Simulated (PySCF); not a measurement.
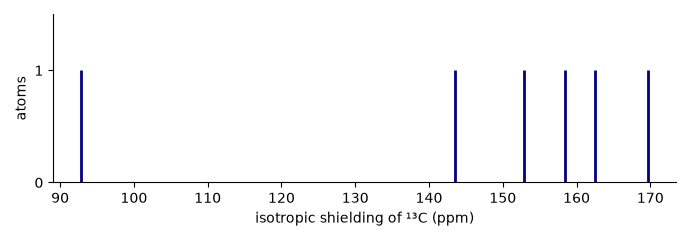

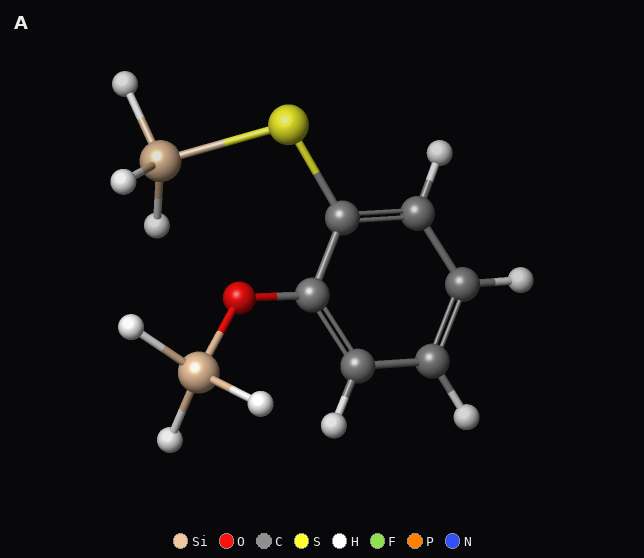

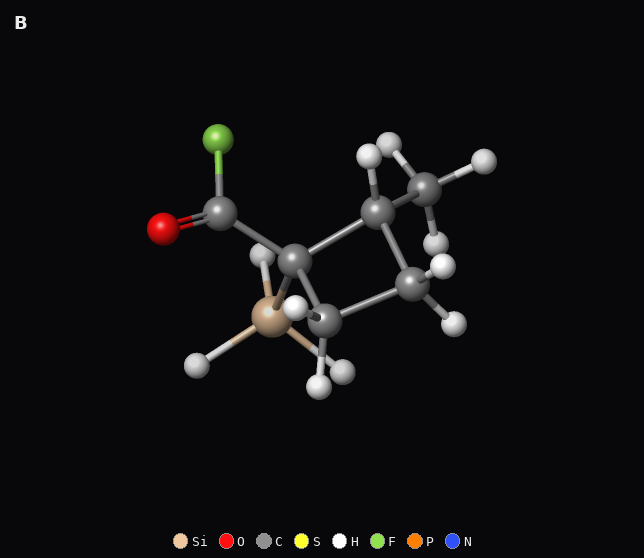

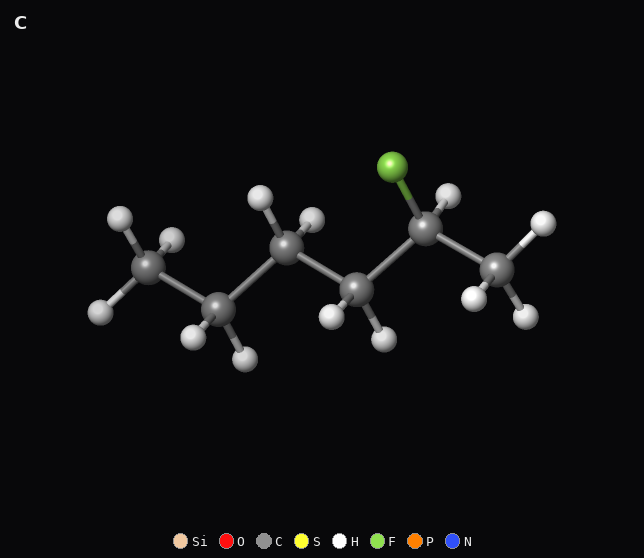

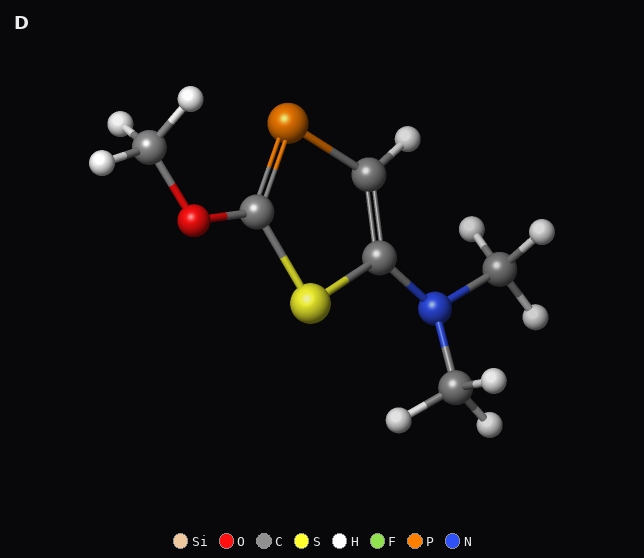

The sticks are computed shieldings of one of the molecules, for one fixed geometry (GFN2-xTB) with near-equal lines merged to their mean. Low shielding means a high chemical shift. Method: GIAO PBE0/pcSseg-1 NMR shielding, non-relativistic, gas phase (PySCF 2.14.0).

Question: Which molecule gives this pattern?

Answer: C, `CCCC[C@H](C)F`. Its 6 C atoms give lines at 92.9, 143.6, 152.9, 158.4, 162.5, 169.6 ppm.

The geometry is semi-empirical. Around P, Si such bond lengths and angles can be off by a tenth of an ångström or more and by several degrees, and values that hang on the shape move with them.

Run times: 4 timed runs behind this (PBE0/pcSseg-1 NMR shielding; inputs of 20 atoms) took 23 to 53 s of wall time each, on one thread of AMD EPYC 7B13 or Arm Neoverse V2. The hosts were shared, so the times are rough.
